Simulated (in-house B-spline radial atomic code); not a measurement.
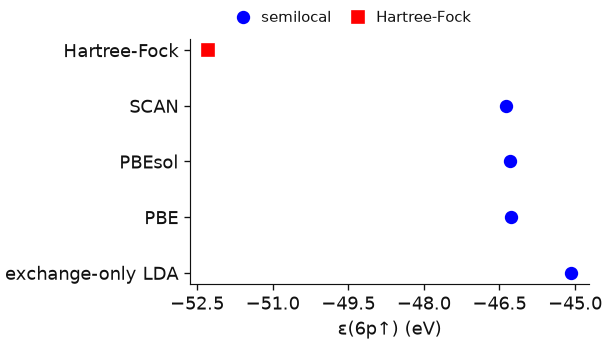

The U³⁺ ion in the configuration [Rn] 5f3 (high spin). All runs are scalar-relativistic, spin-polarised and spherical, computed with an in-house B-spline radial code (spin-free X2C). Hartree-Fock is the average over the configuration. The plot shows the eigenvalue (eV) of the 6p up orbital by 5 methods.

**How much do the methods differ, and in which order?**

The deepest is Hartree-Fock (−52.3) and the shallowest exchange-only LDA (−45.1), a spread of 7.20 eV. In order (eV): Hartree-Fock (−52.3), SCAN (−46.4), PBEsol (−46.3), PBE (−46.3), exchange-only LDA (−45.1). On the whole, exact exchange removes self-interaction and deepens occupied levels.

Time and hardware: 5 timed runs behind this took 0.18 to 0.38 s of wall time each (median 0.23 s), on one thread (processor not recorded).
